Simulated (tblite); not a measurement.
SiH$_{2}$Br$_{2}$: frequency calculation

- system: SiH$_{2}$Br$_{2}$ (dibromosilane)
- method: GFN2-xTB harmonic vibrations, gas phase (tblite 0.8.0)

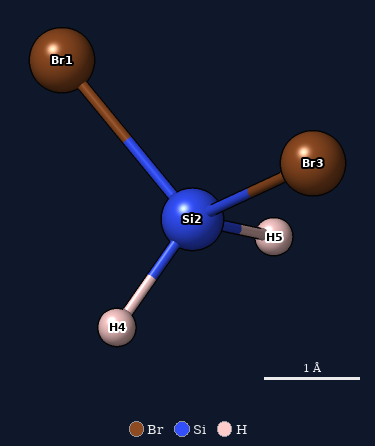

Fig. 1: The structure as given in the input (ball-and-stick view, seen at a tilt; atoms are numbered from 1 in the order of the input).

The input
```
{"job": {"kind": "ir", "xc": "GFN2-xTB", "basis": "xTB"}, "charge": 0, "multiplicity": 1}
Br    -1.760224     1.118223    -0.069120
Si    -0.000962    -0.214701     0.007254
Br     1.809664     1.046793    -0.080135
H     -0.009498    -0.896997     1.282513
H     -0.021737    -1.047612    -1.174882
```

The first line tells a small driver script what to run in tblite; the rest is the geometry in Å.

Hardware: 1 CPU thread, shared host.

Run as:
```bash
OMP_NUM_THREADS=1 python <driver script> task.json out
```

Log
```
mode    cm-1     km/mol
  1     100.7     10.41
  2     394.5     25.90
  3     459.0      0.42
  4     474.9     89.53
  5     591.2      0.02
  6     714.5    920.91
  7     757.8    265.67
  8    2403.8    207.10
  9    2413.2    150.32
ZPE 49.703  H(298)-E 64.636  G(298)-E -28.697 kJ/mol  S 313.04 J/(mol K)
```

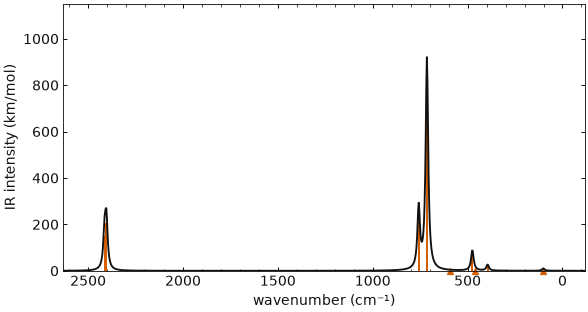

Fig. 2: Harmonic infrared spectrum, unscaled: sticks (degenerate modes added up, dark ones marked on the axis) with a Lorentzian envelope of 16 cm⁻¹ full width, scaled to the tallest stick. 9 modes from 101 to 2413 cm⁻¹, none imaginary. The strongest line is at 714 cm⁻¹ (921 km/mol). All modes, in cm⁻¹ (km/mol): 101 (10.4), 394 (26), 459 (0.4), 475 (90), 591 (0.0), 714 (921), 758 (266), 2404 (207), 2413 (150).

Key numbers

```json
{"quantity": "outcome", "value": "converged"}
{"quantity": "total energy", "value": "−299.5791 eV"}
{"quantity": "zero-point energy", "value": "11.8790 kcal/mol"}
{"quantity": "peak memory", "value": "0.19 GiB"}
```

The GFN2-xTB harmonic vibrations run behind this (5 atoms in its input) took 0.09 s on one thread of Arm Neoverse V2. The machine was shared, so the time is rough.
